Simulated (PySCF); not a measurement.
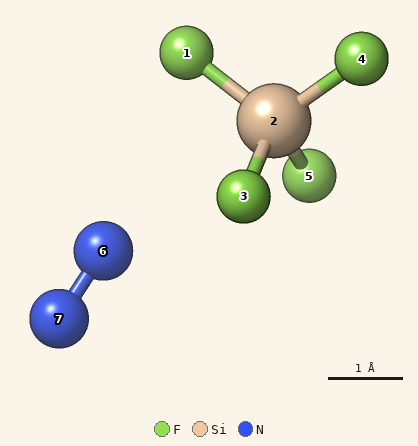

**Figure 1.** The input geometry (ball-and-stick view, seen at an oblique angle; atoms are numbered from 1 in the order of the input). Bond lengths as drawn: F–Si 1.53 to 1.57 Å and N–N 1.10 Å.

## SiN$_{2}$F$_{4}$: geometry relaxation

System: SiN$_{2}$F$_{4}$, SMILES F[Si](F)(F)F.N#N.
Method: PBE0-D3(BJ)/def2-SVPD geometry optimisation, gas phase (PySCF 2.14.0).

Input
```
{"job": {"xc": "PBE0", "basis": "def2-SVPD", "d3": "d3bj", "grid": 2, "kind": "geom", "shake": 0.01}, "charge": 0, "multiplicity": 1, "parts": [{"atoms": "0-4", "charge": 0, "multiplicity": 1}, {"atoms": "5-6", "charge": 0, "multiplicity": 1}]}
F     -0.898694     1.133055    -0.355492
Si     0.002192    -0.062763    -0.027156
F      1.430468     0.438932     0.323003
F      0.140440    -0.988213    -1.285328
F     -0.584039    -0.887778     1.160133
N     -0.057879     1.757053     2.438953
N      0.481475     2.248359     3.265404
```

The first line tells a small driver script what to run in PySCF; the rest is the geometry in Å.

Run on 1 CPU thread, shared host.

Run as:
```bash
OMP_NUM_THREADS=1 python <driver script> task.json out
```

Output
```
step   0  E = -797.55941828  max force = 0.039121
step   1  E = -797.56561856  max force = 0.005988
step   2  E = -797.56575045  max force = 0.002439
step   3  E = -797.56587048  max force = 0.002231
step   4  E = -797.56593618  max force = 0.003391
step   5  E = -797.56601421  max force = 0.002943
step   6  E = -797.56604218  max force = 0.001091
step   7  E = -797.56604861  max force = 0.000327
optimisation converged
```

Trajectory as extended XYZ (Å, eV, eV/Å), 8 frames, from step=0 to step=7
```
7
Properties=species:S:1:pos:R:3:forces:R:3 step=0 energy=-21702.69721
F    -0.8987    1.1331   -0.3555   -1.6295   2.0117  -0.6490
Si    0.0022   -0.0628   -0.0272    0.5712  -1.1599  -0.0206
F     1.4305    0.4389    0.3230    1.6610   0.5706   0.4732
F     0.1404   -0.9882   -1.2853   -0.0582  -0.7184  -0.9369
F    -0.5840   -0.8878    1.1601   -0.5626  -0.7781   1.0171
N    -0.0579    1.7571    2.4390    0.4696   0.4102   0.7074
N     0.4815    2.2484    3.2654   -0.4516  -0.3361  -0.5912
7
Properties=species:S:1:pos:R:3:forces:R:3 step=1 energy=-21702.86592
F    -0.9206    1.1146   -0.4505   -0.1928   0.3079  -0.0599
Si    0.0128   -0.1138   -0.1019    0.0938  -0.2846   0.0320
F     1.4723    0.3920    0.2733    0.1119   0.0062  -0.0200
F     0.0998   -1.0600   -1.3802    0.0283  -0.0175  -0.0327
F    -0.5993   -0.9486    1.1050   -0.0317  -0.0277   0.0603
N     0.0503    1.7571    2.4951    0.0066  -0.0149  -0.0235
N     0.3835    2.3481    3.3570   -0.0161   0.0307   0.0439
7
Properties=species:S:1:pos:R:3:forces:R:3 step=2 energy=-21702.86951
F    -0.9122    1.1252   -0.4472   -0.0670   0.1147  -0.0173
Si    0.0131   -0.1186   -0.1057    0.0493  -0.1254   0.0135
F     1.4816    0.3738    0.2589    0.0453  -0.0073  -0.0123
F     0.0923   -1.0632   -1.3864   -0.0068   0.0007  -0.0071
F    -0.6001   -0.9492    1.1053   -0.0146   0.0048   0.0076
N     0.0583    1.7586    2.4967    0.0198   0.0012   0.0017
N     0.3716    2.3530    3.3638   -0.0259   0.0114   0.0138
7
Properties=species:S:1:pos:R:3:forces:R:3 step=3 energy=-21702.87278
F    -0.8879    1.1440   -0.4404    0.0823  -0.1147   0.0249
Si    0.0164   -0.1282   -0.1141   -0.0113   0.0972  -0.0106
F     1.5025    0.3315    0.2308   -0.0487  -0.0309  -0.0015
F     0.0662   -1.0691   -1.3994   -0.0331   0.0162   0.0184
F    -0.6042   -0.9462    1.1030    0.0102   0.0261  -0.0369
N     0.0823    1.7608    2.4999    0.0250   0.0084   0.0141
N     0.3403    2.3652    3.3785   -0.0244  -0.0023  -0.0084
7
Properties=species:S:1:pos:R:3:forces:R:3 step=4 energy=-21702.87457
F    -0.8635    1.1580   -0.4360    0.1177  -0.1744   0.0325
Si    0.0190   -0.1345   -0.1205   -0.0333   0.1700  -0.0180
F     1.5174    0.2935    0.2129   -0.0733  -0.0321   0.0061
F     0.0399   -1.0720   -1.4087   -0.0300   0.0136   0.0175
F    -0.6103   -0.9411    1.0995    0.0143   0.0215  -0.0370
N     0.1071    1.7619    2.5026    0.0206   0.0060   0.0111
N     0.3117    2.3753    3.3889   -0.0160  -0.0047  -0.0122
7
Properties=species:S:1:pos:R:3:forces:R:3 step=5 energy=-21702.87669
F    -0.8249    1.1768   -0.4319    0.0903  -0.1337   0.0245
Si    0.0213   -0.1412   -0.1281   -0.0367   0.1513  -0.0165
F     1.5333    0.2379    0.1973   -0.0527  -0.0124   0.0123
F     0.0016   -1.0729   -1.4197   -0.0108  -0.0031   0.0005
F    -0.6242   -0.9315    1.0931    0.0038   0.0035  -0.0141
N     0.1470    1.7628    2.5067    0.0114  -0.0014   0.0029
N     0.2700    2.3884    3.3995   -0.0053  -0.0042  -0.0096
7
Properties=species:S:1:pos:R:3:forces:R:3 step=6 energy=-21702.87745
F    -0.8069    1.1851   -0.4323    0.0300  -0.0371   0.0066
Si    0.0207   -0.1414   -0.1298   -0.0173   0.0561  -0.0055
F     1.5352    0.2168    0.2013   -0.0094   0.0000   0.0072
F    -0.0114   -1.0711   -1.4226    0.0020  -0.0063  -0.0041
F    -0.6362   -0.9258    1.0886   -0.0083  -0.0052   0.0012
N     0.1673    1.7608    2.5077    0.0025  -0.0044  -0.0010
N     0.2519    2.3925    3.4006    0.0005  -0.0031  -0.0044
7
Properties=species:S:1:pos:R:3:forces:R:3 step=7 energy=-21702.87763
F    -0.8021    1.1887   -0.4343   -0.0055   0.0168  -0.0039
Si    0.0195   -0.1387   -0.1284   -0.0003  -0.0073   0.0032
F     1.5328    0.2155    0.2107    0.0091   0.0009   0.0024
F    -0.0097   -1.0686   -1.4213    0.0057  -0.0015  -0.0011
F    -0.6447   -0.9227    1.0862   -0.0098  -0.0021   0.0022
N     0.1714    1.7576    2.5067   -0.0014  -0.0040  -0.0011
N     0.2500    2.3915    3.3985    0.0022  -0.0027  -0.0017
```

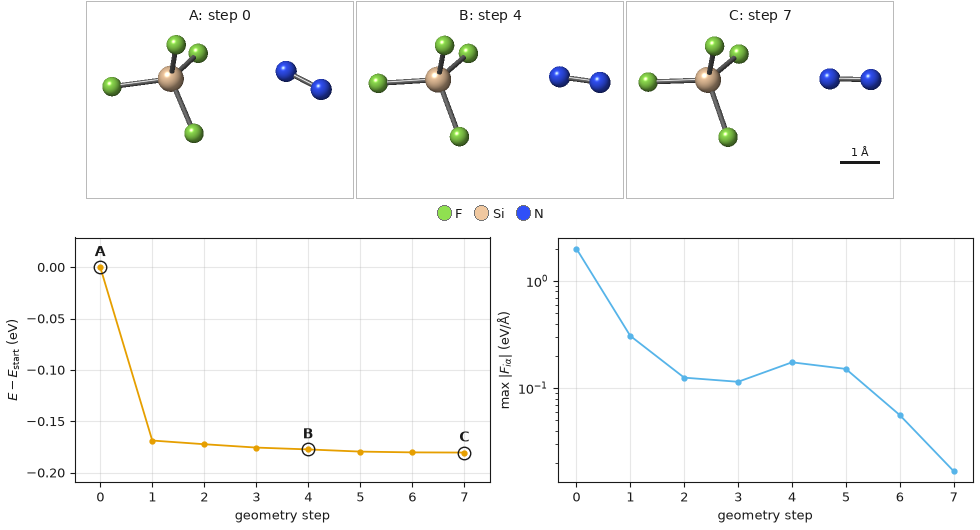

**Figure 2.** Frames of the relaxation (ball-and-stick view, seen at a tilt) above the curves, on which the letters mark them (steps are counted from 0).

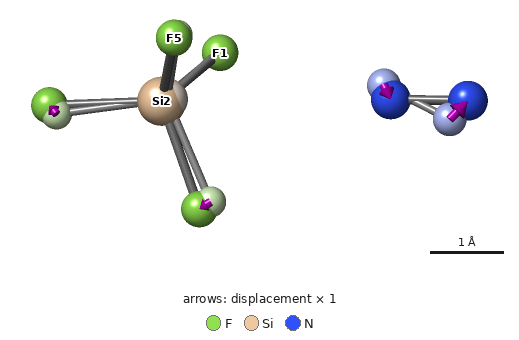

**Figure 3.** Start (faint) and end (solid) with the displacements as pink arrows, at true length (ball-and-stick view, seen at a tilt). The two geometries are laid on each other by the best rigid fit. The atom that moves furthest after the best rigid fit is N7 (0.36 Å). Largest moves by element: N 0.36 Å, F 0.18 Å, Si 0.08 Å. Distances before and after: F1–Si2 1.533 → 1.591 Å, Si2–F3 1.554 → 1.591 Å, Si2–F5 1.560 → 1.591 Å, Si2–F4 1.568 → 1.593 Å. After 7 geometry steps the energy has fallen by 0.180 eV. The largest force component goes from 2 to 0.017 eV/Å. (Atoms are counted from 1 in the order of the input.)

Key numbers

| quantity | value |
| --- | --- |
| outcome | converged |
| total energy | −797.566049 hartree |
| dipole moment | 0.37 D |
| point group | Cs |
| wall time | 94 s |
| peak memory | 0.7 GiB |

Hardware used: one thread of Arm Neoverse V1. The machine was shared with other jobs.
